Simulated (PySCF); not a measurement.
**C4H8OSSi (SMILES C=C[SiH2]OC(C)=S): density, localisation and related maps**

| atom | x (Å) | y (Å) | z (Å) |
| --- | --- | --- | --- |
| C | -3.3337 | -0.2844 | 0.0723 |
| C | -2.0333 | -0.4672 | 0.2317 |
| Si | -0.7447 | 0.6828 | -0.4973 |
| O | 0.6316 | -0.0645 | 0.0658 |
| C | 1.8653 | 0.3237 | -0.1452 |
| C | 2.9117 | -0.5393 | 0.4777 |
| S | 2.2207 | 1.6460 | -1.0239 |
| H | -4.0735 | -0.9486 | 0.4923 |
| H | -3.7176 | 0.5490 | -0.4929 |
| H | -1.6977 | -1.3217 | 0.8071 |
| H | -0.7994 | 2.0388 | 0.0421 |
| H | -0.7167 | 0.6798 | -1.9579 |
| H | 2.7393 | -0.6084 | 1.5519 |
| H | 3.8993 | -0.1310 | 0.2875 |
| H | 2.8445 | -1.5469 | 0.0669 |

Geometry: GFN2-xTB.

Theory: PySCF, CAM-B3LYP/def2-SVPD, SCF density, gas phase.

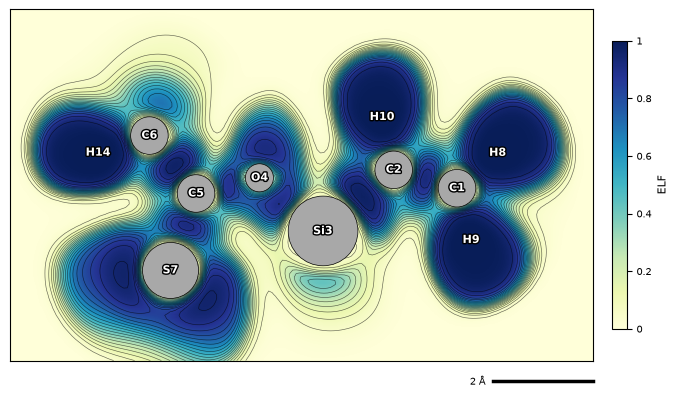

Figure 1. Electron localisation function on the plane of atoms C1, C2 and H10. Grey discs cover the atomic cores.

### What does the map show?

- The section cuts through C, Si, O, S and H sites.
- C–O (1.31 Å): the ELF peaks at about 0.90 between the atoms (a shared but strongly polarised pair).
- C–C (1.32 Å): the ELF peaks at about 0.95 between the atoms; a short, multiple covalent bond.
- C–S (1.63 Å): the ELF peaks at about 0.90 between the atoms (a covalent bond).
- Si–O (1.66 Å): the ELF peaks at about 0.90 between the atoms: a shared but strongly polarised pair.
- C–Si (1.87 Å): the ELF peaks at about 1 between the atoms; localised, covalent bonding.
- The ELF also peaks beside S7 and O4, away from the bonds: lone-pair regions.

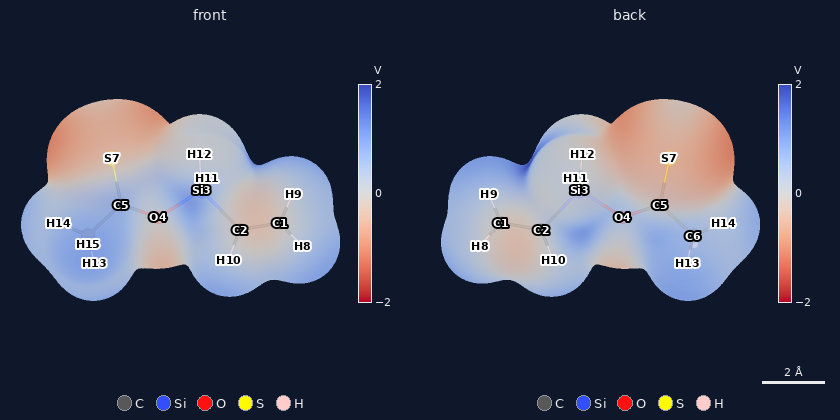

Figure 2. The molecular electrostatic potential painted on the density surface at 0.002 e/bohr³, seen from the front and from behind; red is negative and blue positive.

### Which sites attract a positive test charge, and which a negative one?

A positive charge is drawn to the negative regions and a negative charge to the positive ones. The most negative region (about −1.1 V) lies over S7, the most positive (about +1.7 V) over Si3.

Timing: the TDDFT CAM-B3LYP/def2-SVPD run behind this (15 atoms in its input) needed 2.4 min of wall time on one thread of Intel Xeon at 2.5 GHz, with a peak memory of 1 GiB. The host was shared, so the time is rough.
